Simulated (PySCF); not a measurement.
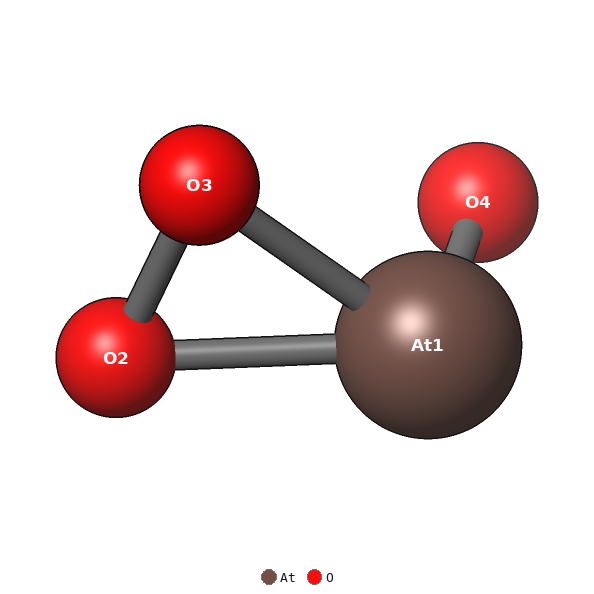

Charge +1, singlet. The geometry was computed by an optimisation with PBE0/def2-TZVP with core potentials.

Give these bond angles: O2–At1–O3, O2–At1–O4, At1–O2–O3.

| angle | degrees |
| --- | --- |
| O2–At1–O3 | 42.3 |
| O2–At1–O4 | 104.8 |
| At1–O2–O3 | 68.8 |

The run behind this (4 atoms in its input) needed 49 s of wall time on 4 threads (processor not recorded).
